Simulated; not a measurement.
**Slab bands of 3 layers of Pb on Au(111)**

Wanted: the bands of 3 layers of Pb on Au(111), and its levels against the vacuum.

Calculated with an electronic-structure code; plane-wave DFT, PBE, built-in PAW, in the first sound run; inputs show where later runs differ.

**1. Set-up**

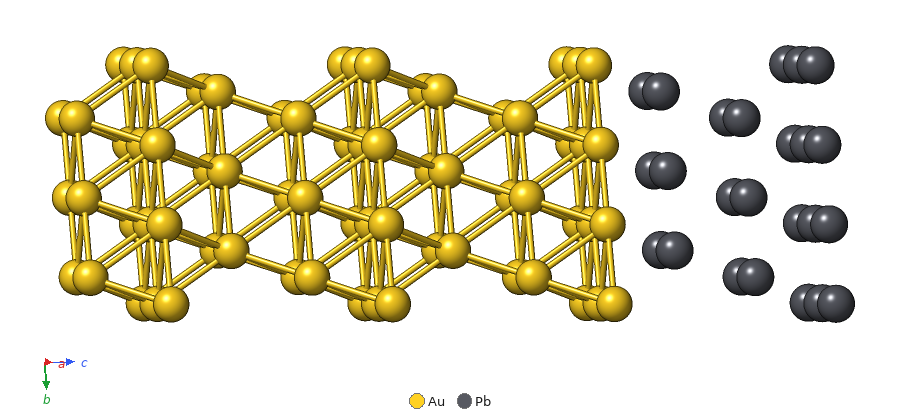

Start, viewed from the side, with the c axis across the page; gold yellow, lead dark grey. 2×3×1 cells are drawn. Some periodic images of atoms are drawn too.

The cell holds 11 atoms: 8 Au and 3 Pb. Cell: a = 2.885 Å, b = 2.885 Å, c = 41.556 Å, α = 90.0°, β = 90.0°, γ = 60.0°. Vacuum lies along c.

**2. Relaxing the slab**

The structure is relaxed first, because levels and dipoles at a surface follow the positions of the outer atoms.

Contents of input.yaml:

```yaml
crystal:
  lattice:
    - [2.8849956672, 0.0, 0.0]
    - [1.4424978336, 2.4984795376, 0.0]
    - [0.0, 0.0, 41.5558909829]
  atoms:
    - { symbol: Au, position: [0.6666666667, 0.6666666667, 0.216575792] }
    - { symbol: Au, position: [0.0, 0.0, 0.2732606336] }
    - { symbol: Au, position: [0.3333333333, 0.3333333333, 0.3299454752] }
    - { symbol: Au, position: [0.6666666667, 0.6666666667, 0.3866303168] }
    - { symbol: Au, position: [0.0, 0.0, 0.4433151584] }
    - { symbol: Au, position: [0.3333333333, 0.3333333333, 0.5] }
    - { symbol: Au, position: [0.6666666667, 0.6666666667, 0.5566848416] }
    - { symbol: Au, position: [0.0, 0.0, 0.6133696832] }
    - { symbol: Pb, position: [0.3333333333, 0.3333333333, 0.6700545248] }
    - { symbol: Pb, position: [0.6666666667, 0.6666666667, 0.7267393664] }
    - { symbol: Pb, position: [0.0, 0.0, 0.783424208] }
kpoints:
  mp_grid: { grid: [18, 18, 1] }
hamiltonian:
  xc: pbe
scf:
  occupations: { method: fermi_dirac, width: 0.1 }
  convergence: { dr2_threshold: 1.0e-08 }
efield:
  axis: 3
  dipole_correction: true
  ramp_position: 0.97
  ramp_width: 0.06
relax:
  f_tol: 0.01
  max_steps: 60
  constraints: [{ sites: [2, 3, 4, 5] }]
output:
  write_potential: true
  write_density: true
  volumetric_format: npy
```

Started as:

```console
$ dft run input.yaml --threads 4 --pin off --max-ram 12288MiB --backend cpu --events-out ev --progress --plain --runs-dir out
```

Numbers of over 12 decimals in the logs are rounded to 6 here.

The program printed:

```text
Engine: dft, aarch64-unknown-linux-gnu
Pseudopotentials: kind: paw
Pseudopotential: Au, paw, valence charge 19, recommended cutoff 420 eV (normal), Au.paw
Pseudopotential: Pb, paw, valence charge 14, recommended cutoff 420 eV (normal), Pb.paw
Functional definition: PBE
  parameter kappa = 0.804
  parameter beta = 0.066725
  exchange = pbe_x(kappa = kappa, mu = beta*pi^2/3)
  correlation = pbe_c(beta = beta)
Crystal: 11 atoms, lattice volume = 299.539 Å³
Basis set: ecut = 420 eV, 5851 PW (Γ), exchange–correlation on 40×40×576 points (8 copies of the dense FFT grid, shifted against one another)
Bands: 117, of which v1, the nominal top of the filled ones, is band 97 counted from 1 (96 counted from 0)
Symmetry: 6 space group operations
Space group: P3m1 (ITA 156), of the structure as read, at distance tolerance 6.7e-5 Å
k-points: 37 of 324 (time reversal used)
Non-local potential: Au, projectors of the file, l = 0: 3, l = 1: 2, l = 2: 2, l = 3: 1
Non-local potential: Pb, projectors of the file, l = 0: 2, l = 1: 2, l = 2: 2, l = 3: 2
PAW form: soft (Blöchl's): semilocal exchange-correlation on the pseudo side does not see the compensation charge
PAW one-centre angular grid: Au, 590 points (default); XC on 64 Gauss nodes
PAW one-centre angular grid: Pb, 590 points (default); XC on 64 Gauss nodes
Initial density: superposition of atomic densities (neutral atoms: chi_scale 0, normalization atom), corrected by the library's trained network
Initial wavefunctions: pseudopotential atomic-orbital guess
Functional: x = pbe(κ = 0.804, μ = 0.219515), c = pbe(β = 0.066725)
SCF iter   1: F=—  HF=-140906.016022 eV  |F-HF|=—  |Δ(HF+E_count)|=         —  Δρ=3.90e-3  dr2=4.63e0  ethr=1.77e-3  p=0.027 e·Å  D=1.66e-2 V/Å  ΔV_dip=-0.69 eV  dr2_dipole=5.27e0  V_vac-E_F(+/−)=3.72/4.40 eV  ⟨swp⟩=8.9  Hψ=20793  notcnv=0  defer=193
efield: sawtooth ramp at fractional position 0.9700 (set: `efield.ramp_position`, or a place that a band, a saddle search or an elastic batch's reference lends), width 0.0600; the density the first Hamiltonian is built on has a dipole p = 0.027 e·Å; the dipole correction subtracts the counter field D = 1.66e-2 V/Å, which shifts the + side's vacuum level by -0.69 eV against the − side's; the planar-averaged density in the ramp window peaks in size at 3.2e-5 e/Å³
preconditioner: auto → LDOS  [metal: Δε(μ)=0.022 eV  Ē_g=12.606 eV  σ=0.100 eV  W_gap=0.06  n_scr=62 (ndim 8)  ℏωp=24.5 eV  f_vac=0.354  D(μ)=3.08/eV (n_scr^D=18)  β→1.0]
SCF iter   2: F=—  HF=-140905.969080 eV  |F-HF|=—  |Δ(HF+E_count)|=   4.69e-2  Δρ=1.73e-3  dr2=7.77e-2  ethr=1.77e-3  p=0.068 e·Å  D=4.10e-2 V/Å  ΔV_dip=-1.70 eV  dr2_dipole=6.50e-2  V_vac-E_F(+/−)=3.55/5.25 eV  ⟨swp⟩=1.6  Hψ=5118  notcnv=0  defer=258
SCF iter   3: F=—  HF=-140905.967209 eV  |F-HF|=—  |Δ(HF+E_count)|=   1.87e-3  Δρ=1.09e-3  dr2=1.07e-2  ethr=4.01e-5  p=0.063 e·Å  D=3.79e-2 V/Å  ΔV_dip=-1.57 eV  dr2_dipole=3.27e-6  V_vac-E_F(+/−)=3.52/5.10 eV  ⟨swp⟩=2.0  Hψ=6613  notcnv=0  defer=275
SCF iter   4: F=—  HF=-140905.965160 eV  |F-HF|=—  |Δ(HF+E_count)|=   2.05e-3  Δρ=3.04e-4  dr2=5.66e-4  ethr=5.53e-6  p=0.064 e·Å  D=3.88e-2 V/Å  ΔV_dip=-1.61 eV  dr2_dipole=2.64e-6  V_vac-E_F(+/−)=3.54/5.15 eV  ⟨swp⟩=3.0  Hψ=7360  notcnv=0  defer=275
SCF iter   5: F=—  HF=-140905.965053 eV  |F-HF|=—  |Δ(HF+E_count)|=   1.07e-4  Δρ=5.12e-5  dr2=1.60e-5  ethr=2.92e-7  p=0.064 e·Å  D=3.89e-2 V/Å  ΔV_dip=-1.62 eV  dr2_dipole=4.61e-7  V_vac-E_F(+/−)=3.53/5.15 eV  ⟨swp⟩=2.8  Hψ=7562  notcnv=0  defer=275
SCF iter   6: F=—  HF=-140905.965460 eV  |F-HF|=—  |Δ(HF+E_count)|=   4.08e-4  Δρ=2.12e-5  dr2=4.00e-6  ethr=8.27e-9  p=0.064 e·Å  D=3.90e-2 V/Å  ΔV_dip=-1.62 eV  dr2_dipole=4.13e-10  V_vac-E_F(+/−)=3.54/5.15 eV  ⟨swp⟩=2.4  Hψ=7276  notcnv=0  defer=264
SCF iter   7: F=—  HF=-140905.965460 eV  |F-HF|=—  |Δ(HF+E_count)|=   2.69e-8  Δρ=6.82e-6  dr2=3.10e-7  ethr=2.06e-9  p=0.065 e·Å  D=3.90e-2 V/Å  ΔV_dip=-1.62 eV  dr2_dipole=5.52e-9  V_vac-E_F(+/−)=3.54/5.16 eV  ⟨swp⟩=2.1  Hψ=6425  notcnv=0  defer=264
SCF iter   8: F=—  HF=-140905.965460 eV  |F-HF|=—  |Δ(HF+E_count)|=   4.12e-8  Δρ=2.46e-6  dr2=3.84e-8  ethr=1.60e-10  p=0.065 e·Å  D=3.90e-2 V/Å  ΔV_dip=-1.62 eV  dr2_dipole=1.05e-9  V_vac-E_F(+/−)=3.54/5.16 eV  ⟨swp⟩=3.4  Hψ=8120  notcnv=0  defer=264
SCF iter   9: F=-140905.965460 eV  HF=-140905.965460 eV  |F-HF|=1.36e-8  |Δ(HF+E_count)|=   8.91e-9  Δρ=8.92e-7  dr2=3.21e-9  ethr=5.15e-12  p=0.065 e·Å  D=3.90e-2 V/Å  ΔV_dip=-1.62 eV  dr2_dipole=3.52e-11  V_vac-E_F(+/−)=3.54/5.16 eV  ⟨swp⟩=11.0  Hψ=32116  notcnv=0
SCF 1 converged in 9 iterations: F = -140905.965460 eV  dr2 = 3.21e-9
  greatest PAW one-centre occupation: 1.000 electrons in one spin orbital (limit 2), on the Au atom at site 2 (counted from 0), in its partial waves of l = 0
relax step   1: F+E_penalty+E_count = -140905.96546010 eV  Δ(F+E_penalty+E_count) = +0.000e0 eV  max|allowed force component| = 4.972e0 eV/Å  Δτ_max = 0.0000 Å  (9 SCF iters, accepted)
Initial density: handed on by an earlier stage of this run
Initial wavefunctions: those handed on with the density
iter 1 solved again at ethr=9.78e-5 eV; its pass at ethr=3.10e-3 eV (dr2=1.90e-1 eV) is discarded
SCF iter   1: F=—  HF=-140907.155136 eV  |F-HF|=—  |Δ(HF+E_count)|=         —  Δρ=3.46e-3  dr2=1.70e-1  ethr=9.78e-5  p=0.065 e·Å  D=3.90e-2 V/Å  ΔV_dip=-1.62 eV  dr2_dipole=6.77e-2  V_vac-E_F(+/−)=3.51/5.13 eV  ⟨swp⟩=1.9  Hψ=20307  notcnv=0  defer=106
efield: sawtooth ramp at fractional position 0.9700 (set: `efield.ramp_position`, or a place that a band, a saddle search or an elastic batch's reference lends), width 0.0600; the density the first Hamiltonian is built on has a dipole p = 0.065 e·Å; the dipole correction subtracts the counter field D = 3.90e-2 V/Å, which shifts the + side's vacuum level by -1.62 eV against the − side's; the planar-averaged density in the ramp window peaks in size at 7.6e-6 e/Å³
preconditioner: auto → LDOS  [metal: Δε(μ)=0.053 eV  Ē_g=12.605 eV  σ=0.100 eV  W_gap=0.13  n_scr=62 (ndim 8)  ℏωp=24.5 eV  f_vac=0.348  D(μ)=3.59/eV (n_scr^D=18)  β→1.0]
SCF iter   2: F=—  HF=-140907.151608 eV  |F-HF|=—  |Δ(HF+E_count)|=   3.53e-3  Δρ=1.77e-3  dr2=2.52e-2  ethr=8.77e-5  p=0.064 e·Å  D=3.86e-2 V/Å  ΔV_dip=-1.60 eV  dr2_dipole=8.91e-4  V_vac-E_F(+/−)=3.54/5.15 eV  ⟨swp⟩=2.0  Hψ=7558  notcnv=0  defer=106
SCF iter   3: F=—  HF=-140907.148737 eV  |F-HF|=—  |Δ(HF+E_count)|=   2.87e-3  Δρ=1.06e-3  dr2=9.33e-3  ethr=1.30e-5  p=0.067 e·Å  D=4.03e-2 V/Å  ΔV_dip=-1.68 eV  dr2_dipole=1.43e-4  V_vac-E_F(+/−)=3.50/5.18 eV  ⟨swp⟩=2.9  Hψ=8700  notcnv=0  defer=106
[...]
relax step  21: F+E_penalty+E_count = -140909.98422546 eV  Δ(F+E_penalty+E_count) = -3.642e-4 eV  max|allowed force component| = 4.976e-3 eV/Å  Δτ_max = 0.0799 Å  (8 SCF iters, accepted)
relax step  22: F+E_penalty+E_count = -140909.98419238 eV  Δ(F+E_penalty+E_count) = +3.308e-5 eV  max|allowed force component| = 8.511e-3 eV/Å  Δτ_max = 0.0231 Å  (8 SCF iters, accepted)
SCF iter   1: F=—  HF=-140909.983867 eV  |F-HF|=—  |Δ(HF+E_count)|=         —  Δρ=1.11e-4  dr2=2.38e-4  ethr=1.74e-6  p=0.056 e·Å  D=3.41e-2 V/Å  ΔV_dip=-1.42 eV  dr2_dipole=2.44e-6  V_vac-E_F(+/−)=3.84/5.26 eV  ⟨swp⟩=3.3  Hψ=10315  notcnv=0  defer=271
efield: sawtooth ramp at fractional position 0.9700 (set: `efield.ramp_position`, or a place that a band, a saddle search or an elastic batch's reference lends), width 0.0600; the density the first Hamiltonian is built on has a dipole p = 0.056 e·Å; the dipole correction subtracts the counter field D = 3.41e-2 V/Å, which shifts the + side's vacuum level by -1.42 eV against the − side's; the planar-averaged density in the ramp window peaks in size at 8.0e-4 e/Å³
preconditioner: auto → LDOS  [metal: Δε(μ)=0.014 eV  Ē_g=12.123 eV  σ=0.100 eV  W_gap=0.03  n_scr=62 (ndim 8)  ℏωp=24.5 eV  f_vac=0.263  D(μ)=4.16/eV (n_scr^D=20)  β→1.0]
SCF iter   2: F=—  HF=-140909.983871 eV  |F-HF|=—  |Δ(HF+E_count)|=   3.73e-6  Δρ=7.30e-5  dr2=4.38e-5  ethr=1.23e-7  p=0.056 e·Å  D=3.41e-2 V/Å  ΔV_dip=-1.42 eV  dr2_dipole=2.18e-5  V_vac-E_F(+/−)=3.84/5.26 eV  ⟨swp⟩=2.0  Hψ=7133  notcnv=0  defer=272
SCF iter   3: F=—  HF=-140909.983867 eV  |F-HF|=—  |Δ(HF+E_count)|=   3.94e-6  Δρ=2.90e-5  dr2=1.45e-5  ethr=2.26e-8  p=0.056 e·Å  D=3.41e-2 V/Å  ΔV_dip=-1.42 eV  dr2_dipole=1.47e-6  V_vac-E_F(+/−)=3.84/5.26 eV  ⟨swp⟩=2.2  Hψ=6346  notcnv=0  defer=272
SCF iter   4: F=—  HF=-140909.984250 eV  |F-HF|=—  |Δ(HF+E_count)|=   3.83e-4  Δρ=4.61e-6  dr2=2.37e-7  ethr=7.48e-9  p=0.056 e·Å  D=3.41e-2 V/Å  ΔV_dip=-1.42 eV  dr2_dipole=1.54e-8  V_vac-E_F(+/−)=3.84/5.26 eV  ⟨swp⟩=2.3  Hψ=6300  notcnv=0  defer=272
SCF iter   5: F=—  HF=-140909.984250 eV  |F-HF|=—  |Δ(HF+E_count)|=   9.84e-9  Δρ=2.70e-6  dr2=6.09e-8  ethr=1.22e-10  p=0.056 e·Å  D=3.41e-2 V/Å  ΔV_dip=-1.42 eV  dr2_dipole=3.87e-10  V_vac-E_F(+/−)=3.84/5.26 eV  ⟨swp⟩=2.4  Hψ=6532  notcnv=0  defer=272
SCF iter   6: F=-140909.984250 eV  HF=-140909.984250 eV  |F-HF|=3.64e-9  |Δ(HF+E_count)|=   8.47e-9  Δρ=7.96e-7  dr2=6.23e-9  ethr=5.15e-12  p=0.056 e·Å  D=3.41e-2 V/Å  ΔV_dip=-1.42 eV  dr2_dipole=9.02e-10  V_vac-E_F(+/−)=3.84/5.26 eV  ⟨swp⟩=8.5  Hψ=31127  notcnv=0
WARN: efield: at this solve's end the planar-averaged density reaches 8.02e-4 e/Å³ inside the ramp window [0.9459, 0.0541] (bound 1e-5 e/Å³), and -1.04e-5 e/Å³ on another of its planes; the window's nearer edge stands 3.23 Å from this solve's nearest atom along the axis. Its work functions, free energy, forces, stress, dipole, levels and responses can be off, and this figure does not tell by how much. The cell may have no vacuum along `efield.axis`. A short vacuum, a low `basis.ecutwfc` or `basis.ecutrho_ratio` and negative occupations (`scf.occupations.method`) can put density there. See the manual's quickstart, § The vacuum guard
SCF 23 converged in 6 iterations: F = -140909.984250 eV  dr2 = 6.23e-9
relax step  23: F+E_penalty+E_count = -140909.98424972 eV  Δ(F+E_penalty+E_count) = -5.734e-5 eV  max|allowed force component| = 2.470e-3 eV/Å  Δτ_max = 0.0144 Å  (6 SCF iters, accepted)
NSCF: frozen V_eff on 37 k-points
the band table was solved once a step of the walk had ended and its energy, with any forces and stress, was formed, with the checks that follow a solve (21136 applications of the Hamiltonian). They found nothing against the state; the energy, forces and stress were not computed again (output.eigenvalues in the input reference)
WARN: The output density's exchange-correlation potential varies sharply where the density is thin. Do not read a vacuum level from v_tot or v_xc, or from such a field of the output density. On a cell that repeats whose density bears no net charge and no dipole along the vacuum's axis use v_es (v_loc + v_h of the components); under efield.dipole_correction with no amplitude use v_es + v_field, which holds any externa [...]
SCF converged after 6 iterations
Free energy (F): -140909.984250 eV
Harris-Foulkes:  -140909.984250 eV  (|F-HF|=3.64e-9)
Internal energy: -140909.849453 eV  (E = F + TS)
E sigma→0 (E₀):  -140909.916851 eV
Entropy (-TS):   -0.134797 eV (-12.254 meV/atom)
Fermi energy:    11.526575 eV
Dipole field:    D = 0.034128 V/Å  (p = 0.056493 e·Å, saw-weighted, corrected)
Work function:   Φ+ = 3.8355 eV (in doubt: plateau slope 8.5e-2 eV/Å)   Φ− = 5.2651 eV
Levels:          The Fermi level and band energies are counted from a zero that moves with the ramp; work functions are not
Vacuum region:   at the solve's end the planar-averaged density reaches 8.02e-4 e/Å³ inside the ramp window [0.9459, 0.0541] (bound 1e-5 e/Å³), and -1.04e-5 e/Å³ on another of its planes
--- Per-component energies (eV) ---
  E_band       = -3128.020850
  E_kinetic    = 5722.748328
  E_local      = -411340.044883  (includes V_loc(G=0)·N_el)
  E_nonlocal   = 1644.377277
  E_hartree    = 203675.672004
  E_xc         = -2491.685688
  E_vxc        = -2606.475643  (∫ρ·V_xc dr)
  E_paw        = -108873.591189  (= ΣΔE_a)
  E_vpaw       = -3901.805653  (= ΣTr[D̂ρ^β])
  E_aug_tail   = 0.011717  (compensation charges beyond the density's cutoff)
  E_efield     = 0.000964  (sawtooth field / dipole correction)
  E_vefield    = 1.829474  (∫n·V_field dr)
  E_ewald      = 170752.662018
  E_smearing   = -0.134797  (= −TS)
  E_closure    = -0.000000  (closes the sum)
  Σ components = -140909.984250   (vs F -140909.984250, Δ=0.00e0)
--- Forces (eV/Å), atoms counted from 1 ---
  atom   1  Au     0.00000000     0.00000000    -0.00018867
  atom   2  Au     0.00000000     0.00000000     0.00033809
  atom   3  Au    -0.00000000    -0.00000000    -0.39162017
  atom   4  Au    -0.00000000     0.00000000    -0.00593417
  atom   5  Au    -0.00000000     0.00000000    -0.00552908
  atom   6  Au     0.00000000    -0.00000000     0.40511207
  atom   7  Au     0.00000000    -0.00000000    -0.00151945
  atom   8  Au    -0.00000000     0.00000000    -0.00247039
  atom   9  Pb     0.00000000     0.00000000     0.00160003
  atom  10  Pb    -0.00000000    -0.00000000     0.00018443
  atom  11  Pb     0.00000000     0.00000000    -0.00010995
  max |Σ_I F_I| component: 1.37e-4 eV/Å
--- Band table (eV; the first three rows and the last of 37) ---
  k-point 0: bands = [... 93 lower, 9.1458, 9.2154, 9.3884, 9.3884, 9.5282, 9.5282, 9.7693, 11.1140, ... 16 higher]
  k-point 1: bands = [... 93 lower, 9.1475, 9.2443, 9.3549, 9.3904, 9.5313, 9.6615, 10.2640, 11.4085, ... 16 higher]
  k-point 2: bands = [... 93 lower, 9.1506, 9.2701, 9.3946, 9.5403, 9.6421, 10.1500, 10.9193, 12.0449, ... 16 higher]
  k-point 36: bands = [... 93 lower, 9.8456, 9.9646, 10.0739, 14.1391, 14.1559, 14.1726, 14.3849, 14.4313, ... 16 higher]
--- Relaxed structure (23 steps of the walk, 22 accepted, 0 SCFs on fresh bases) ---
  F+E_penalty+E_count = -140909.98424972 eV   max|allowed force component| = 2.470e-3 eV/Å
  atoms:
    - { symbol: Au, position: [0.666667, 0.666667, 0.210472] }
    - { symbol: Au, position: [-5.209179424108615e-18, 0, 0.270818] }
    - { symbol: Au, position: [0.333333, 0.333333, 0.329945] }
    - { symbol: Au, position: [0.666667, 0.666667, 0.386630] }
    - { symbol: Au, position: [0.0, 0.0, 0.443315] }
    - { symbol: Au, position: [0.333333, 0.333333, 0.5] }
    - { symbol: Au, position: [0.666667, 0.666667, 0.559391] }
    - { symbol: Au, position: [1.3386433048109016e-17, 0, 0.619648] }
    - { symbol: Pb, position: [0.333333, 0.333333, 0.686745] }
    - { symbol: Pb, position: [0.666667, 0.666667, 0.775527] }
    - { symbol: Pb, position: [1.808534725846216e-16, 0, 0.868243] }
```

It took 16 min on 4 threads of Arm Neoverse V1, shared host; peak memory 1.6 GiB.

Relaxation path (22 of 23):

```
step  energy less that of the first step (eV)  largest force component (eV/Å)
   1                                   0.0000                          4.9717
   2                                  -1.1816                          3.1576
   3                                  -1.9344                          2.1707
   4                                  -2.4121                          1.4616
   5                                  -2.7297                          1.0362
   6                                  -2.9811                          0.8753
   7                                  -3.1912                          0.7502
   8                                  -3.3595                          0.5980
   9                                  -3.5068                          0.4915
  10                                  -3.6252                          0.3848
  11                                  -3.7279                          0.2989
  13                                  -3.8788                          0.1766
  14                                  -3.9318                          0.1457
  15                                  -3.9686                          0.1010
  16                                  -3.9940                          0.0709
  17                                  -4.0093                          0.0425
  18                                  -4.0166                          0.0188
  19                                  -4.0151                          0.0807
  20                                  -4.0184                          0.0082
  21                                  -4.0188                          0.0050
  22                                  -4.0187                          0.0085
  23                                  -4.0188                          0.0025
```

Relaxation step 19 was tried and not accepted.

Forces are held to the 6 operations that the run works with; a distortion that breaks them can't arise in this run.

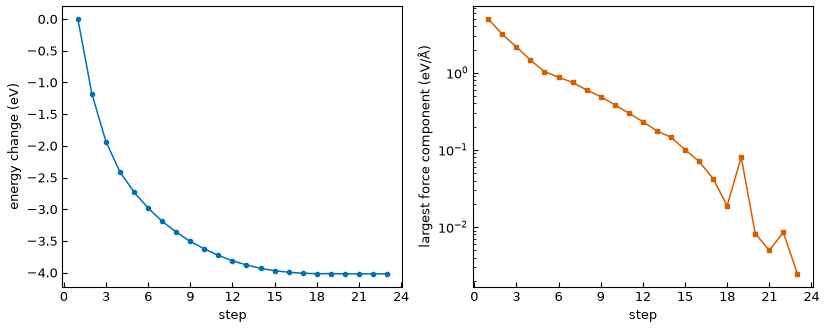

Energy and largest force along the relaxation.

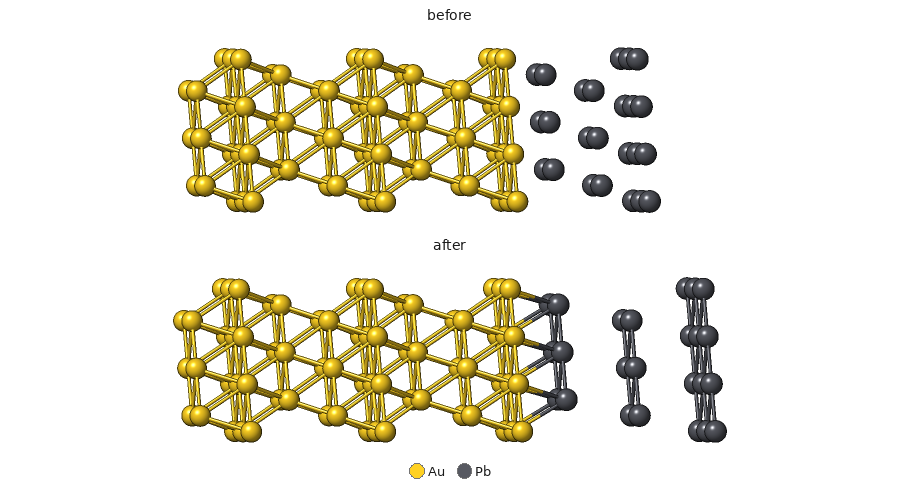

The structure before and after the relaxation, drawn at the same scale.

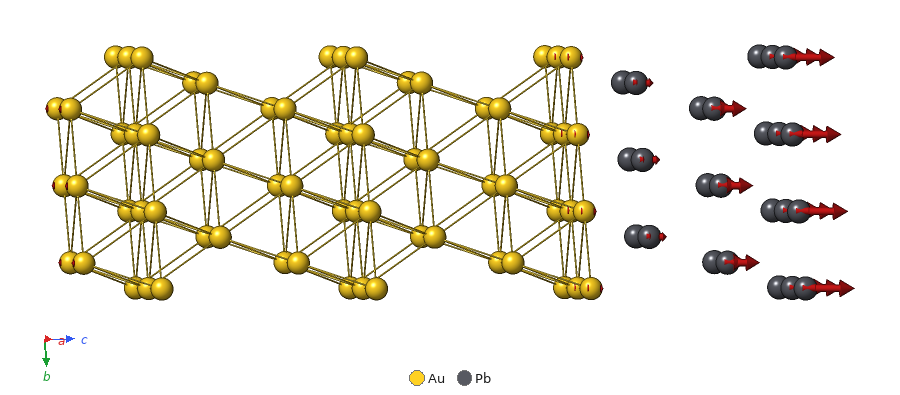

Displacements in the relaxation, scaled; the longest in the cell stands for 3.52 Å. 2×3×1 cells are drawn. Some periodic images of atoms are drawn too.

The atoms that moved most (Å):

```
atom     dx     dy      dz  length
Pb11  0.000  0.000   3.525   3.525
Pb10  0.000  0.000   2.027   2.027
 Pb9  0.000  0.000   0.694   0.694
 Au8  0.000  0.000   0.261   0.261
 Au1  0.000  0.000  -0.254   0.254
 Au7  0.000  0.000   0.112   0.112
 Au2  0.000  0.000  -0.102   0.102
```

Numbers from this step:

| Item | Value |
| --- | --- |
| energy at zero smearing | -140909.9169 eV |
| work function, upper face | 3.835 eV |
| work function, lower face | 5.265 eV |
| dipole along the normal | 0.05649 e·Å |
| step between the vacuum levels | -1.430 eV |

The relaxation took 23 steps and lowered the energy by 4.0 eV; the largest force on the free atoms ends at 0.0025 eV/Å.

The work function of the upper face is 3.84 eV. The program marks this work function as in doubt.

(Continued in part 2 of 3.)

[Logs are printed without paths, hosts, clocks, repeated set-up lines and the standing remarks that a program may print on its own settings, such as how far it seeks lower states.]

[Hosts, paths, dates, database ids (printed as entryN), source tags and the programs' standing remarks are cut or masked in the printed files.]

[Maps of the electrostatic potential energy from the program leave out the sawtooth potential of an applied field or a dipole correction, so their vacuum need not be flat; planar profiles and work functions include it.]
